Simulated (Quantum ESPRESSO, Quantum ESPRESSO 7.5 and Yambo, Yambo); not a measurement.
**AlN (honeycomb monolayer): G0W0 on several meshes in Yambo**

How does the mesh move the gap of AlN (honeycomb monolayer)?

Program: Quantum ESPRESSO 7.5 and Yambo 5.3.0. Level of theory: PBE and many-body steps on it, plane waves. Results are calculated unless marked as measured.

## 1. The starting structure

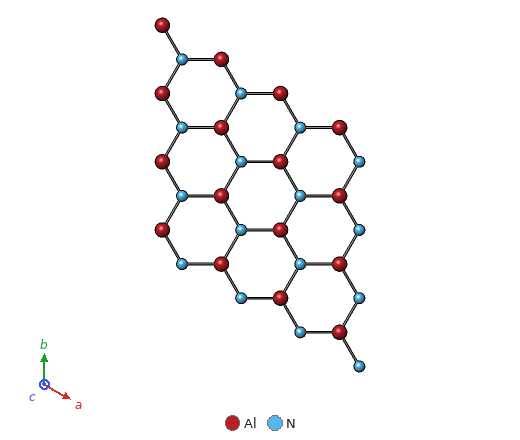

The cell as given, from above (aluminium red, nitrogen blue). 4×4×1 cells are drawn.

The cell holds 2 atoms: 1 Al and 1 N. Cell: a = 3.127 Å, b = 3.127 Å, c = 14.000 Å, α = 90.0°, β = 90.0°, γ = 120.0°. Vacuum lies along c.

The structure was relaxed with PBE. The runs that relaxed it are not among those shown.

## 2. Empty states on the mesh, 9×9×1 mesh, 314 bands

This step: Quantum ESPRESSO 7.5; DFT, PBE, plane waves, norm-conserving pseudopotentials.

The sums over transitions need many empty states on a uniform mesh; this step solves for them.

Contents of pw.in:

```
&control
  calculation = 'nscf'
  prefix = 'x'
  outdir = 'o'
  pseudo_dir = 'pseudo'
/
&system
  ibrav = 0
  nat = 2
  ntyp = 2
  ecutwfc = 72.0
  nbnd = 314
  force_symmorphic = .true.
/
&electrons
  conv_thr = 1e-9
  electron_maxstep = 80
  diago_full_acc = .true.
  diago_thr_init = 5e-6
/
ATOMIC_SPECIES
  Al 26.982 Al.upf
  N 14.007 N.upf
CELL_PARAMETERS angstrom
  3.1273653007 -0.0000000002 0.0000000000
  -1.5636826502 2.7083777974 0.0000000000
  0.0000000000 0.0000000000 14.0000000000
ATOMIC_POSITIONS crystal
  Al 0.3333333333 0.6666666667 0.5000000000
  N 0.6666666667 0.3333333333 0.5000000000
K_POINTS automatic
  9 9 1 0 0 0
```

The run is started by

```console
OMP_NUM_THREADS=1 mpirun -n 4 pw.x -nk 4 -in pw.in > pw.out
```

What it wrote:

```text
Program PWSCF v.7.5 starts

     This program is part of the open-source Quantum ESPRESSO suite
     for quantum simulation of materials; please cite
         "P. Giannozzi et al., J. Phys.:Condens. Matter 21 395502 (2009);
         "P. Giannozzi et al., J. Phys.:Condens. Matter 29 465901 (2017);
         "P. Giannozzi et al., J. Chem. Phys. 152 154105 (2020);
     in publications or presentations arising from this work. More details at

     Atomic positions and unit cell read from directory:
     o/x.save/

     Message from routine setup:
[...]
k = 0.0000 0.2566 0.0000 (  8226 PWs)   bands (ev):

[...]
36.7655  37.2531  37.4331  37.8505  38.2207  38.3669  40.0332  40.9210
     [... 28 further rows ...]
   104.5462 104.8411 104.8783 105.0926 105.8637 106.1681 106.2259 106.8662
   106.9141 107.5954

          k = 0.0000 0.3849 0.0000 (  8248 PWs)   bands (ev):

     [... further k-points ...]

     highest occupied, lowest unoccupied level (ev):    -3.1324   -0.2263

     XML data file, pseudopotentials, collected wavefunctions

=------------------------------------------------------------------------------=
   JOB DONE.
=------------------------------------------------------------------------------=
```

The job ended after 99 s (4 MPI ranks of Arm Neoverse V1, shared host; peak memory 1.1 GiB; 6.6 min of CPU time).

This step gave:

- gap: 2.906 eV
- k of the valence top: 0.3333, 0.3333, 0
- k of the conduction bottom: 0, 0, 0
- least direct gap: 3.616 eV
- k points computed: 12
- lowest point of the top converged band, above the valence top: 108.4977 eV

On this mesh the gap is 2.906 eV.

The density comes from a self-consistent run that is not shown.

## 3. Conversion and set-up

This step: Yambo 5.3.0; conversion and set-up on PBE, plane waves, norm-conserving pseudopotentials.

The states are converted to the many-body program's format and the q mesh is built.

The run is started by

```console
(cd o/x.save; p2y > p2y.log; mv SAVE ../..); yambo > setup.log
```

What it wrote:

```text
 Yambo, version 5.3.0

 [02] CORE Variables Setup
 =========================

  [02.01] Unit cells
  ==================

  Cell kind             :  HCP
  Atoms in the cell     :  Al  N
  number of Al atoms    :  1
  number of N  atoms    :  1

  List of atomic masses
  Mass of Al    :  26.98200
  Mass of N     :  14.00700

  List of atomic coordinates    : [cc]
  Al1       : -0.10652E-09   3.4121       13.228      order 1
  N1       :   2.95493   1.70603  13.22808  order 2

  Alat factors          :   5.90986   5.11809  26.45617 [a.u.]
  Direct lattice volume :  800.2257 [a.u.]
[...]
K/Q-points units:
 rlu = crystal or reduced units; cc = cartesian coordinates; iku = interal k-units

 Q [ 1]         [rlu]:  0.000000  0.000000  0.000000
 Q [ 2]         [rlu]:  0.63752E-17  0.11111       0.0000
 Q [ 3]         [rlu]:  0.12750E-16  0.22222       0.0000
[...]
Q [ 8]         [rlu]:  0.111111  0.333333  0.000000
 Q [ 9]         [rlu]:  0.111111  0.444444  0.000000
 Q [10]         [rlu]:  0.222222  0.222222  0.000000
 Q [11]         [rlu]:  0.222222  0.333333  0.000000
 Q [12]         [rlu]:  0.333333  0.333333  0.000000

  [03.01] X indexes
  =================

   [03.01.01] Sigma indexes
   ========================

 [06] Game Over & Game summary
```

## 4. 9×9×1

Now the one-shot GW correction: screening in the RPA, then the self-energy of the levels asked for.

This step: G0W0 on PBE, plane waves, norm-conserving pseudopotentials.

Contents of gw2.in:

```
HF_and_locXC
gw0
dyson
ppa
em1d
rim_cut
rim_w
RandQpts= 3000000
RandGvec= 100 RL
CUTGeo= "slab z"
RandGvecW= 9 RL
EXXRLvcs= 72 Ry
VXCRLvcs= 288 Ry
Chimod= "HARTREE"
% BndsRnXp
 1 | 148 |
%
NGsBlkXp= 13 Ry
% LongDrXp
 1 | 1 | 0 |
%
% GbndRnge
 1 | 148 |
%
DysSolver= "n"
ExtendOut
PPAPntXp= 27.21138 eV
% QPkrange
 12 | 12 | 3 | 6 |
 1 | 1 | 3 | 6 |
%
```

The run is started by

```console
OMP_NUM_THREADS=1 mpirun -n 4 yambo -F gw2.in -J gw2 -C gw2 > gw2.log
```

What it wrote:

```text
 Yambo, version 5.3.0

 [02] CORE Variables Setup
 =========================

  [... cell, symmetries and grids as in the set-up ...]

  [02.05] Energies & Occupations
  ==============================

  [X] === General ===
  [X] Electronic Temperature                        :  0.000000  0.000000 [eV K]
  [X] Bosonic    Temperature                        :  0.000000  0.000000 [eV K]
  [X] Finite Temperature mode                       : no
  [X] El. density                                   :  0.67464E+23 [cm-3]
  [X] Fermi Level                                   : -3.132387 [eV]

  [X] === Gaps and Widths ===
  [X] Conduction Band Min                           :  2.906104 [eV]
  [X] Valence Band Max                              :  0.000000 [eV]
  [X] Filled Bands                                  :   4
  [X] Empty Bands                                   :    5  314
  [X] Direct Gap                                    :  3.616069 [eV]
  [X] Direct Gap localized at k                     :  1
  [X] Indirect Gap                                  :  2.906104 [eV]
  [X] Indirect Gap between kpts                     :  12   1
  [X] Last valence band width                       :  1.189183 [eV]
  [X] 1st conduction band width                     :  3.103940 [eV]

 [03] Transferred momenta grid and indexing
 ==========================================

 IBZ Q-points                                      :  12
 BZ  Q-points                                      :   81

 K/Q-points units:
 rlu = crystal or reduced units; cc = cartesian coordinates; iku = interal k-units

 Q [ 1]         [rlu]:  0.000000  0.000000  0.000000
 Q [ 2]         [rlu]:  0.63752E-17  0.11111       0.0000
 Q [ 3]         [rlu]:  0.12750E-16  0.22222       0.0000
 Q [ 4]         [rlu]:  0.19126E-16  0.33333       0.0000
 Q [ 5]         [rlu]:  0.25501E-16  0.44444       0.0000
 Q [ 6]         [rlu]:  0.111111  0.111111  0.000000
 Q [ 7]         [rlu]:  0.111111  0.222222  0.000000
 Q [ 8]         [rlu]:  0.111111  0.333333  0.000000
 Q [ 9]         [rlu]:  0.111111  0.444444  0.000000
 Q [10]         [rlu]:  0.222222  0.222222  0.000000
 Q [11]         [rlu]:  0.222222  0.333333  0.000000
 Q [12]         [rlu]:  0.333333  0.333333  0.000000

 [04] Coloumb potential Random Integration (RIM)
 ===============================================

 Performing RIM of v_slab

  [04.01] RIM initialization
  ==========================

  * Diagonal components only detected *

  8 x (sBL volume)        :  0.030615 [a.u.]
  sBZ random points       :  3000000
  Points outside the sBZ  :  24000829
  RL volume               :  0.309975 [a.u.]
  Integrated volume       :  0.309965 [a.u.]

  [04.02] RIM integrals
  =====================

  Gamma point sphere radius             :  0.032028 [a.u.]
  Points outside the sphere             :  2398884
  [Int_sBZ(q=0) 1/q^2]*(Vol_sBZ)^(-1/3) =:  7.268444
                                 should be <:  7.795600

  Summary of Coulomb integrals for non-metallic bands |Q|[au] RIM/Bare

  Q [1] 0.100000E-4 0.932378 * Q [2] 0.136405 0.909056
  Q [6] 0.236260 0.992058 * Q [3] 0.272809 1.002035
  Q [7] 0.360893 1.010014 * Q [4] 0.409214 1.010368
  Q [10] 0.472520 1.009377 * Q [8] 0.491814 1.009017
  Q [5] 0.545619 1.007894 * Q [11] 0.594574 1.006869
  Q [9] 0.625085 1.006330 * Q [12] 0.708779 1.005013
  Non-periodic chartesian directions : none
  Optical renormalization            :  26.45617 [au]
  Polarizability dimension           : length

 [05] Coloumb potential CutOffslab
 =================================

 Cut directionsZ
 Slab Cutoff:Z
 Symmetry test passed : yes

 [06] Dipoles
 ============

  [06.01] Setup: observables and procedures
  =========================================

 [07] Dynamic Dielectric Matrix (PPA)
 ====================================

 [WR./gw2//ndb.pp]---------------------------------------------------------------
  Brillouin Zone Q/K grids (IBZ/BZ)                :   12   81   12   81
  RL vectors                                       :  10391 [WF]
[...]
<4|nlXC|4> = -21.16154  0.12442E-16 <4|lXC|4> = -16.86432 -0.37763E-15
 <5|nlXC|5> = -3.617377  0.37580E-18 <5|lXC|5> = -6.791517  0.46480E-25
 <6|nlXC|6> = -2.004466  0.95266E-19 <6|lXC|6> = -4.026277 -0.20985E-26

  Corrections @ K [12] :  [eV]
 <3|nlXC|3> = -19.21589  0.19336E-17 <3|lXC|3> = -13.87665  0.20283E-16
 <4|nlXC|4> = -19.02892 -0.37783E-17 <4|lXC|4> = -15.13151 -0.88508E-16
 <5|nlXC|5> = -2.617808 -0.86495E-18 <5|lXC|5> = -6.808150 -0.33043E-15
 <6|nlXC|6> = -4.391574  0.20400E-18 <6|lXC|6> = -9.321173  0.18882E-15

  [08.01] Hartree-Fock occupations report
  =======================================

  [Hartree-Fock] === General ===
  [Hartree-Fock] Electronic Temperature             :  0.000000  0.000000 [eV K]
  [Hartree-Fock] Bosonic    Temperature             :  0.000000  0.000000 [eV K]
  [Hartree-Fock] Finite Temperature mode            : no
  [Hartree-Fock] El. density                        :  0.67464E+23 [cm-3]
  [Hartree-Fock] Fermi Level                        : -3.132387 [eV]

  [Hartree-Fock] === Gaps and Widths ===
  [Hartree-Fock] Conduction Band Min                :  3.340844 [eV]
  [Hartree-Fock] Valence Band Max                   : -0.160079 [eV]
  [Hartree-Fock] Filled Bands                       :   4
  [Hartree-Fock] Empty Bands                        :    5  314
  [Hartree-Fock] Direct Gap                         :  4.148324 [eV]
  [Hartree-Fock] Direct Gap localized at k          :  2
  [Hartree-Fock] Indirect Gap                       :  3.500923 [eV]
  [Hartree-Fock] Indirect Gap between kpts          :  11   2
  [Hartree-Fock] Last valence band width            :  4.847107 [eV]
  [Hartree-Fock] 1st conduction band width          :  6.859542 [eV]

 [09] Dyson equation: Newton solver
 ==================================

  [09.01] RIM-W interpolation
  ===========================

  [WARNING] RIM-W works only for 2D semiconductors with slab cutoff
  Found compatible q grid: 2D
  q_min[ 1 ]:  0.11111      0.24760E-11   0.0000     [rlu]
   0.111111  0.055556  0.000000 [iku]
  q_min[ 2 ]:  0.63752E-17  0.11111       0.0000     [rlu]
   0.82050E-11  0.11111       0.0000     [iku]
  G-vectors :   9
  G-vectors loaded:   61
  Number of interpolated frequencies:  2

  Evaluating coefficients q = 0
  Evaluating coefficients q = 0

  [09.02] RIM-W integrals
  =======================

  8 x (sBL volume)        :  0.030615 [a.u.]
  sBZ random points       :  3000000
  Points outside the sBZ  :  24000829
  RL volume               :  0.309975 [a.u.]
  Integrated volume       :  0.309965 [a.u.]

  [09.03] RIM integrals
  =====================

  Comparison between head Wc = W - v averages: < Wc > [au] RIM-W/RIM

   < -Wc [Q = 1] > 0.971654E-2 0.559728E-5 * < -Wc [Q = 2] > 0.002891 0.002805
   < -Wc [Q = 3] > 0.650072E-3 0.641011E-3 * < -Wc [Q = 4] > 0.233556E-3 0.231173E-3
   < -Wc [Q = 5] > 0.107171E-3 0.106374E-3 * < -Wc [Q = 6] > 0.913871E-3 0.899976E-3
   < -Wc [Q = 7] > 0.325631E-3 0.322289E-3 * < -Wc [Q = 8] > 0.143920E-3 0.142887E-3
   < -Wc [Q = 9] > 0.739655E-4 0.735600E-4 * < -Wc [Q = 10] > 0.161800E-3 0.160749E-3
   < -Wc [Q = 11] > 0.868019E-4 0.864236E-4 * < -Wc [Q = 12] > 0.534351E-4 0.532941E-4

  Comparison between head Wc = W - v averages: < Wc > [au] RIM-W/RIM

   < -Wc [G = 1,G`=0] > 0.971654E-2 0.559728E-5 * < -Wc [G = 2,G`=0] >-0.853361E-3  0.00000
   < -Wc [G = 3,G`=0] >-0.853361E-3  0.00000 * < -Wc [G = 4,G`=0] > 0.488211E-4  0.00000
   < -Wc [G = 5,G`=0] > 0.488211E-4  0.00000 * < -Wc [G = 6,G`=0] >-0.257445E-4  0.00000
   < -Wc [G = 7,G`=0] >-0.257445E-4  0.00000 * < -Wc [G = 8,G`=0] > 0.214332E-6  0.00000
   < -Wc [G = 9,G`=0] > 0.214332E-6  0.00000

 [10] G0W0 (W PPA)
 =================

 [  GW  ] Bands range     :    1  148
 [GW/PPA] G damping       :  0.100000 [eV]

 QP @ state[ 1 ] K range:  1  1
 QP @ state[ 1 ] b range:   3   6
 QP @ state[ 2 ] K range:  12  12
 QP @ state[ 2 ] b range:   3   6

  Sc/G bands                                       :    1  148
  Sc/G damping                                     :  0.100000 ev
  Sc bands terminator                              : no
  Sx RL components                                 :   8177

  QP @ state[ 1 ] K range                          :  1  1
  QP @ state[ 1 ] b range                          :   3   6
  QP @ state[ 2 ] K range                          :  12  12
  QP @ state[ 2 ] b range                          :   3   6
  GF energies kind                                 : Perdew, Burke & Ernzerhof(X)+Perdew, Burke & Ernzerhof(C)
  GF WF`s kind                                     : Perdew, Burke & Ernzerhof(X)+Perdew, Burke & Ernzerhof(C)
  Xs energies kind                                 : Perdew, Burke & Ernzerhof(X)+Perdew, Burke & Ernzerhof(C)
  Xs WF`s kind                                     : Perdew, Burke & Ernzerhof(X)+Perdew, Burke & Ernzerhof(C)

 [14] Game Over & Game summary
```

Numbers from this step:

* G0W0 gap on the points computed: 5.207 eV
* starting gap on the mesh: 2.906 eV
* k of the valence top: 0.3333, 0.3333, 0
* k of the conduction bottom: 0, 0, 0
* least direct G0W0 gap on the computed points: 5.820 eV
* Z at the valence top: 0.7869
* Z at the conduction bottom: 0.8654

The gap on the mesh goes from 2.91 eV to 5.21 eV, a correction of +2.30 eV.

## 5. Empty states on the mesh, 6×6×1 mesh, 148 bands

This step: Quantum ESPRESSO 7.5; DFT, PBE, plane waves, norm-conserving pseudopotentials.

pw.in, as its differences from that of step 2:

```diff
@@ -11,3 +11,3 @@
   ecutwfc = 72.0
-  nbnd = 314
+  nbnd = 148
   force_symmorphic = .true.
@@ -31,2 +31,2 @@
 K_POINTS automatic
-  9 9 1 0 0 0
+  6 6 1 0 0 0
```

The run is started by

```console
OMP_NUM_THREADS=1 mpirun -n 4 pw.x -nk 4 -in pw.in > pw.out
```

What it wrote:

```text
[banner, memory and clock lines left out]
Program PWSCF v.7.5 starts

     Atomic positions and unit cell read from directory:
     o/x.save/

     Message from routine setup:
     using ibrav=0 with symmetry is DISCOURAGED, use correct ibrav instead

     G-vector sticks info

     bravais-lattice index     =            0
     lattice parameter (alat)  =       5.9099  a.u.
     unit-cell volume          =     800.2257 (a.u.)^3
     number of atoms/cell      =            2
     number of atomic types    =            2
     number of electrons       =         8.00
[...]
[... 7 further rows ...]
[...]
64.7739  64.7973  64.9771  65.3826

          k = 0.0000 0.3849 0.0000 (  8248 PWs)   bands (ev):

[...]
39.0633  39.1943  39.3600  40.2995  40.4508  40.6632  40.8514  41.4293
     [... 7 further rows ...]
    62.0420  62.3478  62.4632  62.7904  62.8783  62.9926  63.4241  63.5417
    64.2542  64.4275  64.9106  65.0705

          k =-0.0000-0.5774 0.0000 (  8278 PWs)   bands (ev):

     [... further k-points ...]

     highest occupied, lowest unoccupied level (ev):    -3.1324   -0.2263

     XML data file, pseudopotentials, collected wavefunctions
```

Wall time 20 s (4 MPI ranks); peak memory 0.62 GiB; 79 s of CPU time.

This step gave:

```
gap                                                           : 2.906 eV
k of the valence top                                          : 0.3333, 0.3333, 0
k of the conduction bottom                                    : 0, 0, 0
least direct gap                                              : 3.616 eV
k points computed                                             : 7
lowest point of the top converged band, above the valence top : 65.4668 eV
```

On this mesh the gap is 2.906 eV.

(Continued in part 2 of 2.)

[Paths, hosts, dates, memory and timing lines, banners, echoed tables and standing remarks are left out of the program output.]

[Logs are printed without paths, hosts, clocks, repeated set-up lines and the standing remarks that a program may print on its own settings, such as how far it seeks lower states.]

[Runs of the session that timed out or met a known fault of the program may be left out.]

[Hosts, paths, dates, database ids (printed as entryN), source tags and the programs' standing remarks are cut or masked in the printed files.]
